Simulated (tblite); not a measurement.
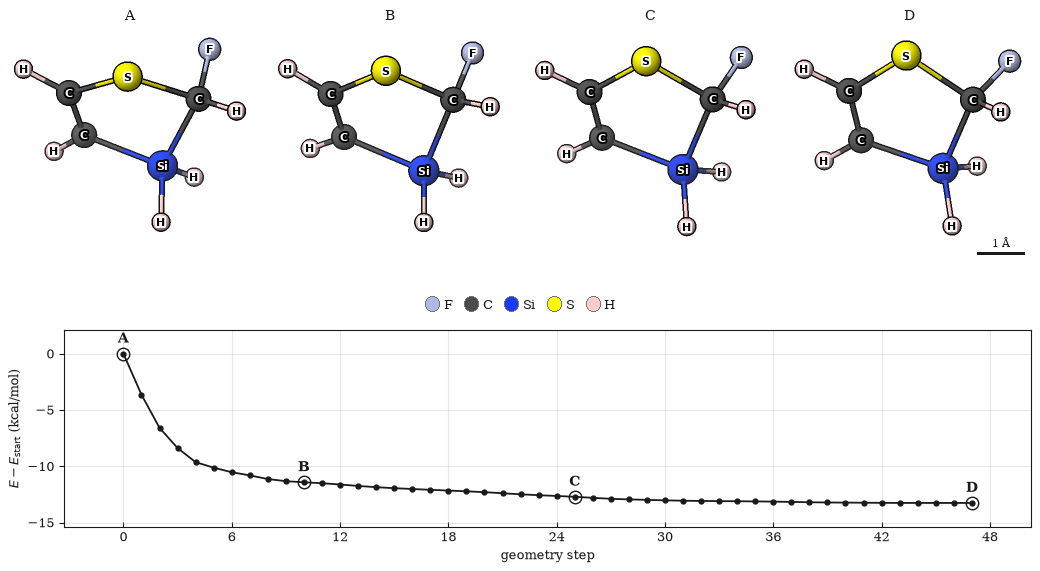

Frames of a relaxation of C$_{3}$H$_{5}$FSSi, marked on the history of the run. The picture is a ball-and-stick view, seen from a free direction.

Theory: GFN2-xTB geometry optimisation, gas phase (tblite 0.8.0). 

Describe the path.

The atom that moves furthest after the best rigid fit is the S atom (0.52 Å). By element the largest moves are S 0.52 Å, F 0.51 Å, H 0.42 Å, Si 0.16 Å, C 0.15 Å. Some distances before and after: S–Si 2.738 → 3.063 Å, C–Si 1.866 → 1.940 Å, C–Si 1.831 → 1.867 Å, C–H 1.105 → 1.079 Å. Among the angles between lasting bonds that change: Si–C–S 95.3° → 108.8°, S–C–H 123.1° → 113.0°, F–C–H 115.4° → 106.0°. Among other motions, torsion angles change about C–Si by about 25°, C–S by about 25°. Over 47 geometry steps the energy falls by 13.3 kcal/mol. Cost: 0.47 s on 1 thread of Arm Neoverse N1 (shared host). From step 0 to 10: an H atom moves most (0.18 Å), energy −11.4 kcal/mol. From step 10 to 25: the S atom moves most (0.25 Å), energy −1.29 kcal/mol. From step 25 to 47: F and H atoms move most (0.22 Å), energy −0.55 kcal/mol.
